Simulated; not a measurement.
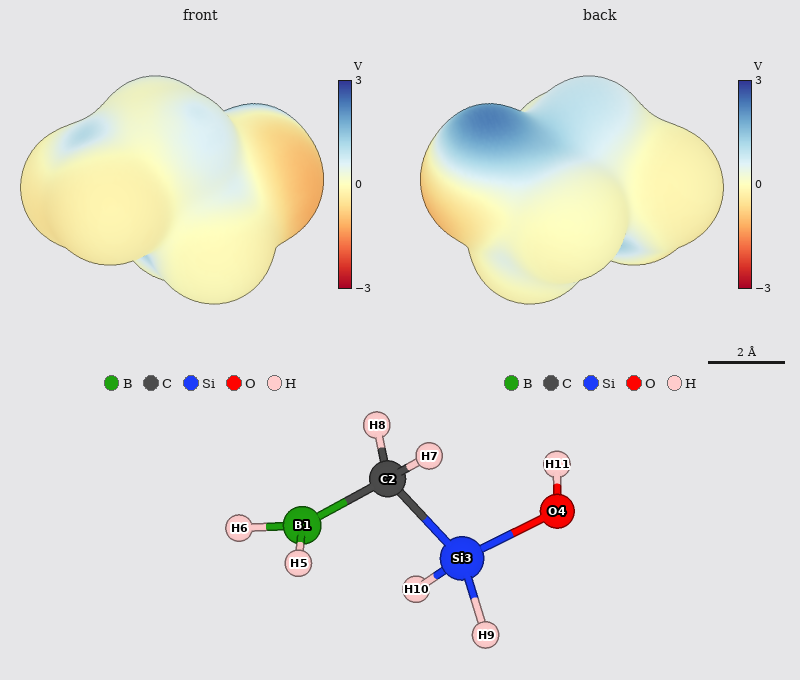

Figure. CH$_{7}$BOSi (SMILES BC[SiH2]O). The electrostatic potential painted on the density surface at 0.001 e/bohr³, seen from the front and from behind; red is negative and blue positive. The bare structure is drawn below in the same view.

Geometry: PBE0-D4/def2-TZVP.

These are results of RKS PBE0-D4/def2-TZVPP, not measurements.

```yaml
atoms:
  - { symbol: B, position_ang: [-0.6661, 1.6989, -0.2053] }
  - { symbol: C, position_ang: [-0.4857, 0.2378, -0.6342] }
  - { symbol: Si, position_ang: [0.6948, -0.6516, 0.5386] }
  - { symbol: O, position_ang: [0.9863, -2.1895, 0.0228] }
  - { symbol: H, position_ang: [0.0770, 2.5497, -0.6044] }
  - { symbol: H, position_ang: [-1.5152, 2.0075, 0.5817] }
  - { symbol: H, position_ang: [-0.0105, 0.1133, -1.6132] }
  - { symbol: H, position_ang: [-1.4068, -0.3536, -0.5785] }
  - { symbol: H, position_ang: [2.0206, 0.0071, 0.5544] }
  - { symbol: H, position_ang: [0.1073, -0.6596, 1.9062] }
  - { symbol: H, position_ang: [0.2637, -2.8173, 0.0524] }
```

**Describe the electrostatic potential map.**

The most negative region (about −1.1 V) lies over O4, the most positive (about +2.2 V) over H11. O4 is a likely acceptor of a hydrogen bond.

Run time: the PBE0-D4/def2-TZVPP single point behind this (11 atoms in its input) took 3 s on 2 threads of AMD EPYC 7B13. Launch command: `dft run in.yaml --threads 2 --pin off --events-out ev --progress --plain --max-ram 4352MiB`. The host was shared, so the time is rough. The program was a development build.
